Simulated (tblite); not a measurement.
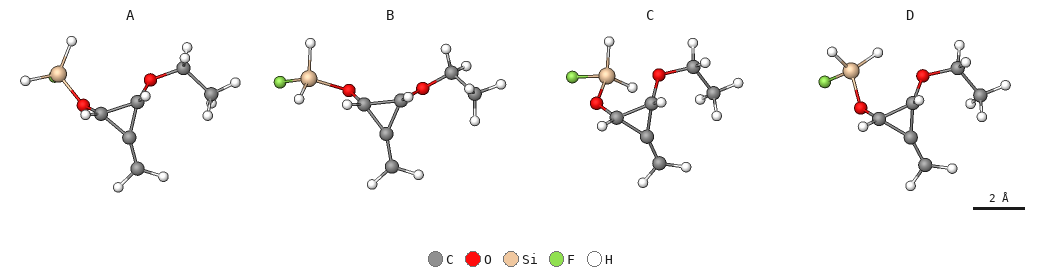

4 geometries from one relaxation of C$_{6}$H$_{11}$FO$_{2}$Si, in shuffled order. Style: ball-and-stick. Shown face on.

Computed with GFN2-xTB geometry optimisation, gas phase in tblite. 

### Order the frames from highest to lowest energy.

B, A, D, C. They are steps 0, 90, 172, 239, at +154.7 kJ/mol, +29.8 kJ/mol, +16.6 kJ/mol relative to the last. Over 239 geometry steps the energy falls by 154.7 kJ/mol. The largest move after the best rigid fit is that of an H atom, 3.58 Å. Largest moves by element: H 3.58 Å, Si 1.60 Å, O 1.59 Å, C 1.38 Å, F 1.31 Å. Among the contacts that change: O–Si 4.536 → 2.595 Å, O–Si 1.739 → 1.620 Å, F–Si 1.657 → 1.609 Å, C–H 1.128 → 1.090 Å. Bond angles that change, for instance: C–O–Si 105.6° → 128.3°, O–Si–F 113.1° → 97.8°, H–Si–H 107.3° → 118.1°. Among other motions, torsion angles change about C–O by about 155°, C–O by about 50°, O–Si by about 45°.

Time and hardware: the GFN2-xTB geometry optimisation behind this (21 atoms in its input) took 3.6 s of wall time on one thread of Arm Neoverse N1, with a peak memory of 0.18 GiB. The host was shared with other jobs, which can slow a run.
